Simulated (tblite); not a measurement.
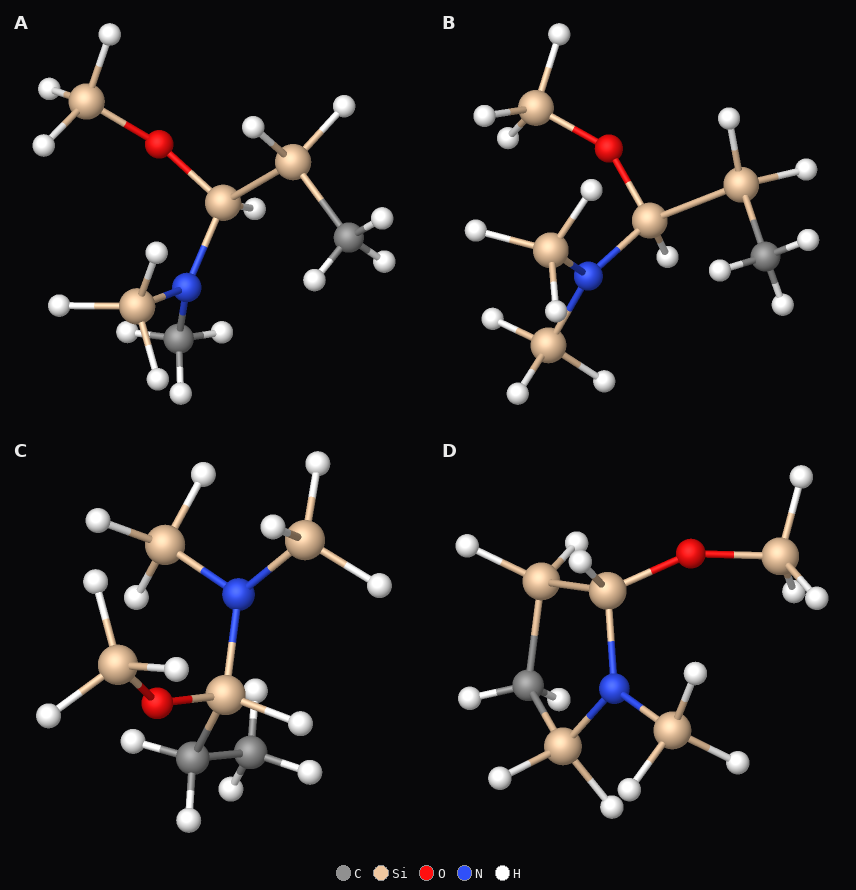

Simulated data, not a measurement (program: tblite).

```xyz
23
charge 0, multiplicity 1
C     2.4441   -1.9138    0.6405
Si    2.2468   -0.0847    0.1563
Si    0.2926    0.2799   -0.9918
O    -0.0492    1.8739   -0.9324
Si   -0.4750    3.2349   -0.1721
N    -1.0262   -0.6530   -0.3309
C    -2.0289   -1.1937   -1.2269
Si   -1.4846   -0.6009    1.3366
H     1.6240   -2.2403    1.2743
H     3.3700   -2.0896    1.1795
H     2.4509   -2.5524   -0.2386
H     3.4255    0.2748   -0.6581
H     2.4082    0.7169    1.3862
H     0.2522    0.0316   -2.4373
H     0.7699    3.9114    0.1936
H    -1.2522    3.9900   -1.1538
H    -1.2679    2.9060    1.0138
H    -1.5787   -1.4584   -2.1821
H    -2.4718   -2.0910   -0.7928
H    -2.8333   -0.4765   -1.4155
H    -2.6445    0.2726    1.5686
H    -0.3212   -0.1369    2.0879
H    -1.8556   -1.9736    1.7051
```

Question: Which panel shows the molecule in this file?

Answer: A. The file holds C2H15NOSi4, `C[SiH2][Si@H](O[SiH3])N(C)[SiH3]`.

Run times: 4 timed runs behind this (inputs of 21 to 23 atoms) needed 1.5 to 1.7 s of wall time each, on one thread of Arm Neoverse V1. The hosts were shared with other jobs, which can slow a run.
